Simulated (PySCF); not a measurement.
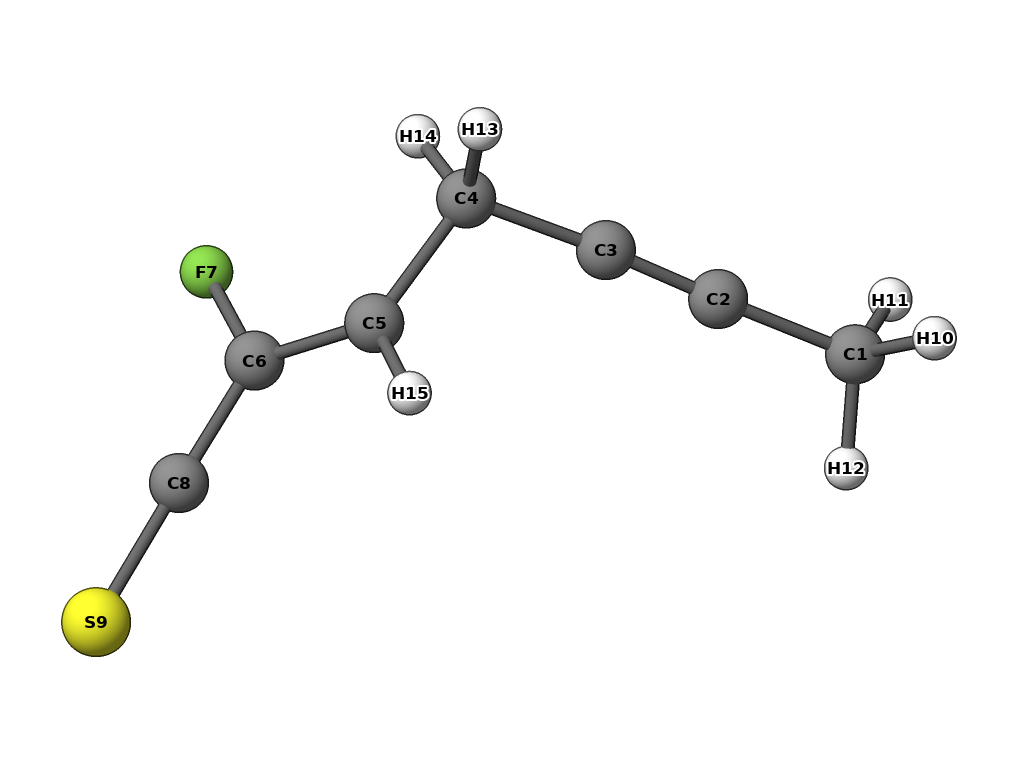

The questions are on Mulliken spin populations. The species is neutral and a spin doublet. The geometry was computed by an optimisation with GFN2-xTB. No frequency run is at hand to confirm it as a minimum. Properties computed with UKS B3LYP, pcH-1 on C F H S, non-relativistic (PySCF 2.14.0).

**Which atom carries the largest spin population?**

C8 (0.48 e).

**Which atom has the lowest spin population?**

C6 (−0.14 e); a negative value comes from spin polarisation.

List the Mulliken spin populations.

```tsv
atom	value (e)
C1	0.00
C2	0.02
C3	0.01
C4	−0.03
C5	0.42
C6	−0.14
F7	0.01
C8	0.48
S9	0.24
H10	0.00
H11	0.00
H12	0.00
H13	0.01
H14	0.00
H15	−0.02
```

The run warned: orbitally degenerate or nearly so: second-order g, spin-orbit hyperfine and D do not apply.

Mulliken values depend strongly on the basis set.

Run time: the PySCF run behind this (15 atoms in its input) took 1.9 min (wall time) on one thread of Arm Neoverse V1, with a peak memory of 0.97 GiB. The host was shared, so the time is rough.
